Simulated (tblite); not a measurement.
# BSiH4ClO2 (SMILES OB(O)[SiH2]Cl), step by step

We compute energy and forces (GFN2-xTB), then energy and gradient (GFN2-xTB), then energy and gradient, then energy and gradient, then energy and forces of BSiH4ClO2. The setting varied is the accuracy. The job is set up through a Python script.

Program for the calculation: tblite 0.8.0.

3 further runs of the same task are left out: 3 set aside as unsound or not needed.

## Step 1: The system as given

The species is BSiH4ClO2 (9 atoms), meant as a singlet with charge 0. SMILES: `OB(O)[SiH2]Cl`. The coordinates come from a GFN2-xTB relaxation. This is one conformer, not always the lowest.

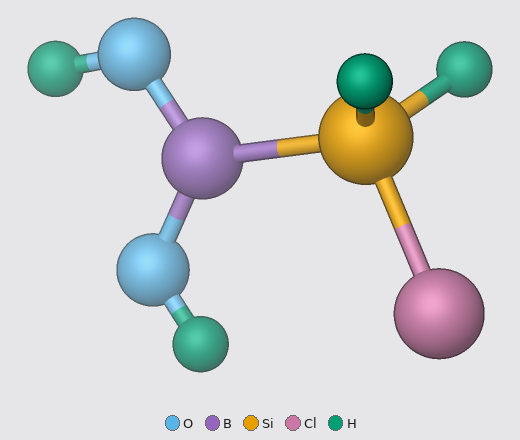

The structure, seen from a chosen angle (oxygen blue, boron purple, silicon amber, chlorine pink, hydrogen teal).

## Step 2: Energy and gradient at GFN2-xTB (accuracy 3) (run 4)

Contents of xtb_job.py:

```python
import json
import numpy as np
from tblite.interface import Calculator

symbols = ["O", "B", "O", "Si", "Cl", "H", "H", "H", "H"]
numbers = np.array([8, 5, 8, 14, 17, 1, 1, 1, 1])
positions = np.array([  # bohr
    [2.391052, 2.661131, 0.604693],
    [1.007923, 0.834409, -0.511473],
    [1.458623, 0.378909, -2.997559],
    [-1.507831, -0.968730, 1.579452],
    [-3.324973, -3.487660, -0.749900],
    [3.590121, 3.487149, -0.479442],
    [0.476173, -0.907749, -3.804302],
    [-0.542408, -2.536372, 3.656469],
    [-3.548698, 0.538893, 2.702063],
])

tb = Calculator("GFN2-xTB", numbers, positions, charge=0, uhf=0)
tb.set("accuracy", 3)
wfn = tb.singlepoint()

print(f"total energy: {wfn.get('energy') * 2625.4996:.8f} kJ/mol")
eps = np.atleast_2d(wfn.get("orbital-energies")) * 27.211386
occ = np.atleast_2d(wfn.get("orbital-occupations"))
filled = occ.sum(axis=0) if eps.shape[0] == 1 else occ[0]
homo = np.nonzero(filled > 0.5)[0].max()
print("  MO   occupation   energy/eV")
for i in range(max(0, homo - 4), min(eps.shape[1], homo + 5)):
    print(f"{i + 1:4d} {filled[i]:10.4f} {eps[0, i]:12.4f}")
mu = wfn.get("dipole") * 2.541746
print(f"dipole: {np.linalg.norm(mu):.4f} D, components " + " ".join(f"{c:.4f}" for c in mu))
q = wfn.get("charges")
g = wfn.get("gradient")
print("atom     charge      dE/dx        dE/dy        dE/dz   (Eh/bohr)")
for i, s in enumerate(symbols):
    print(f"{s:<2}{i + 1:<3} {q[i]:9.4f} {g[i, 0]:12.7f} {g[i, 1]:12.7f} {g[i, 2]:12.7f}")
print(f"gradient norm {np.linalg.norm(g):.6f} Eh/bohr")
out = {k: np.asarray(wfn.get(k)).tolist() for k in ("energy", "gradient", "charges", "dipole", "orbital-energies", "orbital-occupations")}
out.update(symbols=symbols, positions=(positions * 0.529177210903).tolist())
json.dump(out, open("results.json", "w"))
```

Started as:

```sh
$ python xtb_job.py
```

The log of the run:

```text
------------------------------------------------------------
  cycle        total energy    energy error   density error
------------------------------------------------------------
      1     -17.56414780725  -1.7656476E+01   3.5133891E-01
      2     -17.79450162157  -2.3035381E-01   1.6442468E-01
      3     -17.80261631910  -8.1146975E-03   8.0813563E-02
      4     -17.80284659139  -2.3027229E-04   4.8983161E-02
      5     -17.80726208380  -4.4154924E-03   3.3521007E-02
      6     -17.80917598317  -1.9138994E-03   9.6815209E-03
      7     -17.80903386260   1.4212057E-04   9.2706514E-03
      8     -17.80929772527  -2.6386267E-04   2.6391457E-03
      9     -17.80929479094   2.9343323E-06   2.6731589E-03
     10     -17.80932053618  -2.5745234E-05   1.7766357E-03
     11     -17.80933513490  -1.4598720E-05   4.9258471E-04
     12     -17.80933546123  -3.2633733E-07   2.9683328E-04
     13     -17.80933533245   1.2878759E-07   3.6349226E-04
     14     -17.80933602165  -6.8920685E-07   5.6338245E-05
------------------------------------------------------------

 total:                                   0.015 sec
total energy: -46758.40460111 kJ/mol
  MO   occupation   energy/eV
  11     2.0000     -12.2875
  12     2.0000     -12.2151
  13     2.0000     -11.8352
  14     2.0000     -11.4315
  15     2.0000     -10.5352
  16     0.0000      -6.2843
  17     0.0000      -5.4398
  18     0.0000      -4.1631
  19     0.0000      -3.2352
dipole: 2.5285 D, components 1.8692 1.6352 -0.4747
atom     charge      dE/dx        dE/dy        dE/dz   (Eh/bohr)
O 1     -0.4707   -0.0000479    0.0000749   -0.0000593
B 2      0.3626   -0.0000498   -0.0001817    0.0000242
O 3     -0.4780    0.0000819   -0.0000550   -0.0001015
Si4      0.4404   -0.0000775    0.0000533    0.0000456
Cl5     -0.3103    0.0000341   -0.0000131   -0.0000033
H 6      0.3116    0.0000895    0.0001207    0.0000803
H 7      0.3060   -0.0000582    0.0000142    0.0000203
H 8     -0.0811   -0.0000108   -0.0000451   -0.0000504
H 9     -0.0805    0.0000387    0.0000318    0.0000442
gradient norm 0.000349 Eh/bohr
```

Wall time 0.39 s (1 thread of Intel Xeon at 2.50GHz (Skylake/Cascade Lake), shared host).

## Step 3: Energy and gradient at GFN2-xTB (run 5)

Contents of calc.py:

```python
import json
import numpy as np
from tblite.interface import Calculator

symbols = ["O", "B", "O", "Si", "Cl", "H", "H", "H", "H"]
numbers = np.array([8, 5, 8, 14, 17, 1, 1, 1, 1])
positions = np.array([  # bohr
    [2.391052, 2.661131, 0.604693],
    [1.007923, 0.834409, -0.511473],
    [1.458623, 0.378909, -2.997559],
    [-1.507831, -0.968730, 1.579452],
    [-3.324973, -3.487660, -0.749900],
    [3.590121, 3.487149, -0.479442],
    [0.476173, -0.907749, -3.804302],
    [-0.542408, -2.536372, 3.656469],
    [-3.548698, 0.538893, 2.702063],
])

xtb = Calculator("GFN2-xTB", numbers, positions, charge=0, uhf=0)
xtb.set("accuracy", 1)
wfn = xtb.singlepoint()

print(f"E(total): {wfn.get('energy') * 2625.4996:.8f} kJ/mol")
eps = np.atleast_2d(wfn.get("orbital-energies")) * 27.211386
occ = np.atleast_2d(wfn.get("orbital-occupations"))
filled = occ.sum(axis=0) if eps.shape[0] == 1 else occ[0]
homo = np.nonzero(filled > 0.5)[0].max()
print(f"HOMO {eps[0, homo]:.4f} eV")
if homo + 1 < eps.shape[1]:
    print(f"LUMO {eps[0, homo + 1]:.4f} eV, gap {eps[0, homo + 1] - eps[0, homo]:.4f} eV")
mu = wfn.get("dipole") * 2.541746
print(f"|mu|: {np.linalg.norm(mu):.4f} D, components " + " ".join(f"{c:.4f}" for c in mu))
q = wfn.get("charges")
g = wfn.get("gradient")
print("atom     charge      dE/dx        dE/dy        dE/dz   (Eh/bohr)")
for i, s in enumerate(symbols):
    print(f"{s:<2}{i + 1:<3} {q[i]:9.4f} {g[i, 0]:12.7f} {g[i, 1]:12.7f} {g[i, 2]:12.7f}")
print(f"gradient norm {np.linalg.norm(g):.6f} Eh/bohr")
out = {k: np.asarray(wfn.get(k)).tolist() for k in ("energy", "gradient", "charges", "dipole", "orbital-energies", "orbital-occupations")}
out.update(symbols=symbols, positions=(positions * 0.529177210903).tolist())
json.dump(out, open("results.json", "w"))
```

Started as:

```sh
$ python calc.py
```

The log of the run:

```text
------------------------------------------------------------
  cycle        total energy    energy error   density error
------------------------------------------------------------
      1     -17.56414780725  -1.7656476E+01   3.5133891E-01
      2     -17.79450162157  -2.3035381E-01   1.6442468E-01
      3     -17.80261631910  -8.1146975E-03   8.0813563E-02
      4     -17.80284659139  -2.3027229E-04   4.8983161E-02
      5     -17.80726208380  -4.4154924E-03   3.3521007E-02
      6     -17.80917598317  -1.9138994E-03   9.6815209E-03
      7     -17.80903386260   1.4212057E-04   9.2706514E-03
      8     -17.80929772527  -2.6386267E-04   2.6391457E-03
      9     -17.80929479094   2.9343323E-06   2.6731589E-03
     10     -17.80932053618  -2.5745234E-05   1.7766357E-03
     11     -17.80933513490  -1.4598720E-05   4.9258471E-04
     12     -17.80933546123  -3.2633733E-07   2.9683328E-04
     13     -17.80933533245   1.2878759E-07   3.6349226E-04
     14     -17.80933602165  -6.8920685E-07   5.6338245E-05
     15     -17.80933602076   8.9624308E-10   3.7569852E-05
     16     -17.80933602768  -6.9196489E-09   7.0836972E-06
------------------------------------------------------------

 total:                                   0.017 sec
E(total): -46758.40461693 kJ/mol
HOMO -10.5353 eV
LUMO -6.2843 eV, gap 4.2510 eV
|mu|: 2.5297 D, components 1.8701 1.6362 -0.4744
atom     charge      dE/dx        dE/dy        dE/dz   (Eh/bohr)
O 1     -0.4707   -0.0000467    0.0000762   -0.0000593
B 2      0.3626   -0.0000475   -0.0001810    0.0000199
O 3     -0.4781    0.0000813   -0.0000545   -0.0000989
Si4      0.4405   -0.0000806    0.0000505    0.0000474
Cl5     -0.3103    0.0000333   -0.0000145   -0.0000051
H 6      0.3116    0.0000903    0.0001212    0.0000797
H 7      0.3060   -0.0000585    0.0000146    0.0000220
H 8     -0.0811   -0.0000108   -0.0000445   -0.0000503
H 9     -0.0805    0.0000392    0.0000319    0.0000444
gradient norm 0.000348 Eh/bohr
```

Run time: 0.35 s. Hardware: 1 thread of Intel Xeon at 2.50GHz (Skylake/Cascade Lake), shared host.

Runs 6 to 7 aren't shown in full; the table further down has their settings and results.

## Step 4: Energy and gradient at GFN2-xTB (run 8)

Contents of script.py:

```python
import json
import numpy as np
from tblite.interface import Calculator

symbols = ["O", "B", "O", "Si", "Cl", "H", "H", "H", "H"]
numbers = np.array([8, 5, 8, 14, 17, 1, 1, 1, 1])
positions = np.array([  # bohr
    [2.391052, 2.661131, 0.604693],
    [1.007923, 0.834409, -0.511473],
    [1.458623, 0.378909, -2.997559],
    [-1.507831, -0.968730, 1.579452],
    [-3.324973, -3.487660, -0.749900],
    [3.590121, 3.487149, -0.479442],
    [0.476173, -0.907749, -3.804302],
    [-0.542408, -2.536372, 3.656469],
    [-3.548698, 0.538893, 2.702063],
])

xtb = Calculator("GFN2-xTB", numbers, positions, charge=0, uhf=0)
xtb.set("accuracy", 0.01)
sp = xtb.singlepoint()

print(f"E(total): {sp.get('energy') * 627.5095:.8f} kcal/mol")
eps = np.atleast_2d(sp.get("orbital-energies")) * 27.211386
occ = np.atleast_2d(sp.get("orbital-occupations"))
filled = occ.sum(axis=0) if eps.shape[0] == 1 else occ[0]
homo = np.nonzero(filled > 0.5)[0].max()
print("  MO   occupation   energy/eV")
for i in range(max(0, homo - 4), min(eps.shape[1], homo + 5)):
    print(f"{i + 1:4d} {filled[i]:10.4f} {eps[0, i]:12.4f}")
mu = sp.get("dipole") * 2.541746
print(f"dipole: {np.linalg.norm(mu):.4f} D, components " + " ".join(f"{c:.4f}" for c in mu))
q = sp.get("charges")
g = sp.get("gradient")
print("atom     charge      dE/dx        dE/dy        dE/dz   (Eh/bohr)")
for i, s in enumerate(symbols):
    print(f"{s:<2}{i + 1:<3} {q[i]:9.4f} {g[i, 0]:12.7f} {g[i, 1]:12.7f} {g[i, 2]:12.7f}")
print(f"gradient norm {np.linalg.norm(g):.6f} Eh/bohr")
out = {k: np.asarray(sp.get(k)).tolist() for k in ("energy", "gradient", "charges", "dipole", "orbital-energies", "orbital-occupations")}
out.update(symbols=symbols, positions=(positions * 0.529177210903).tolist())
json.dump(out, open("results.json", "w"))
```

Started as:

```sh
$ python script.py
```

The log of the run:

```text
------------------------------------------------------------
  cycle        total energy    energy error   density error
------------------------------------------------------------
      1     -17.56414780725  -1.7656476E+01   3.5133891E-01
      2     -17.79450162157  -2.3035381E-01   1.6442468E-01
      3     -17.80261631910  -8.1146975E-03   8.0813563E-02
      4     -17.80284659139  -2.3027229E-04   4.8983161E-02
      5     -17.80726208380  -4.4154924E-03   3.3521007E-02
      6     -17.80917598317  -1.9138994E-03   9.6815209E-03
      7     -17.80903386260   1.4212057E-04   9.2706514E-03
      8     -17.80929772527  -2.6386267E-04   2.6391457E-03
      9     -17.80929479094   2.9343323E-06   2.6731589E-03
     10     -17.80932053618  -2.5745234E-05   1.7766357E-03
     11     -17.80933513490  -1.4598720E-05   4.9258471E-04
     12     -17.80933546123  -3.2633733E-07   2.9683328E-04
     13     -17.80933533245   1.2878759E-07   3.6349226E-04
     14     -17.80933602165  -6.8920685E-07   5.6338245E-05
     15     -17.80933602076   8.9624308E-10   3.7569852E-05
     16     -17.80933602768  -6.9196489E-09   7.0836972E-06
     17     -17.80933602779  -1.1013057E-10   1.6183804E-06
     18     -17.80933602779  -5.6061822E-12   4.5970951E-07
     19     -17.80933602779  -1.2576606E-12   1.1368290E-07
------------------------------------------------------------

 total:                                   0.018 sec
E(total): -11175.52754613 kcal/mol
  MO   occupation   energy/eV
  11     2.0000     -12.2877
  12     2.0000     -12.2152
  13     2.0000     -11.8354
  14     2.0000     -11.4317
  15     2.0000     -10.5353
  16     0.0000      -6.2843
  17     0.0000      -5.4397
  18     0.0000      -4.1630
  19     0.0000      -3.2353
dipole: 2.5297 D, components 1.8701 1.6361 -0.4744
atom     charge      dE/dx        dE/dy        dE/dz   (Eh/bohr)
O 1     -0.4707   -0.0000469    0.0000759   -0.0000596
B 2      0.3626   -0.0000474   -0.0001807    0.0000203
O 3     -0.4781    0.0000810   -0.0000548   -0.0000988
Si4      0.4405   -0.0000799    0.0000513    0.0000475
Cl5     -0.3103    0.0000330   -0.0000149   -0.0000054
H 6      0.3116    0.0000902    0.0001212    0.0000798
H 7      0.3060   -0.0000583    0.0000147    0.0000219
H 8     -0.0811   -0.0000108   -0.0000446   -0.0000502
H 9     -0.0805    0.0000390    0.0000319    0.0000445
gradient norm 0.000348 Eh/bohr
```

Run time: 0.34 s. Hardware: 1 thread of Intel Xeon at 2.50GHz (Skylake/Cascade Lake), shared host.

## Step 5: Overview of the runs

```csv
run,level,accuracy,energy (Eh),dipole moment (D),HOMO energy (eV),LUMO energy (eV),wall time
4,GFN2-xTB (accuracy 3),3,-17.809336,2.53,-10.54,-6.28,0.39 s
5,GFN2-xTB,1,-17.809336,2.53,-10.54,-6.28,0.35 s
6,GFN2-xTB,0.3,-17.809336,2.53,-10.54,-6.28,0.38 s
7,GFN2-xTB,0.1,-17.809336,2.53,-10.54,-6.28,0.44 s
8,GFN2-xTB,0.01,-17.809336,2.53,-10.54,-6.28,0.34 s
```

Convergence of the total energy of singlet BSiH4ClO2 with the accuracy, against the last point:

```csv
accuracy,from the last (mEh),wall time
3,+0.000,0.39 s
1,+0.000,0.35 s
0.3,+0.000,0.38 s
0.1,+0.000,0.44 s
0.01,+0.000,0.34 s
```

Convergence of the dipole moment of singlet BSiH4ClO2 with the accuracy, against the last point:

```csv
accuracy,from the last (D),wall time
3,-0.0012,0.39 s
1,+0.0000,0.35 s
0.3,-0.0000,0.38 s
0.1,-0.0000,0.44 s
0.01,+0.0000,0.34 s
```

## Step 6: Results

| quantity | value |
| --- | --- |
| run 8, GFN2-xTB: total energy | -17.80934 Eh |
| run 8, GFN2-xTB: dipole moment | 2.53 D |
| run 8, GFN2-xTB: HOMO energy | -10.54 eV |
| run 8, GFN2-xTB: LUMO energy | -6.28 eV |
| run 8, GFN2-xTB: HOMO–LUMO gap | 4.25 eV |
| run 8, GFN2-xTB: largest force on an atom | 0.010 eV/Å |

The total energy agrees within 0.001 eV over the runs. All runs together took 1.9 s, the longest 0.44 s.
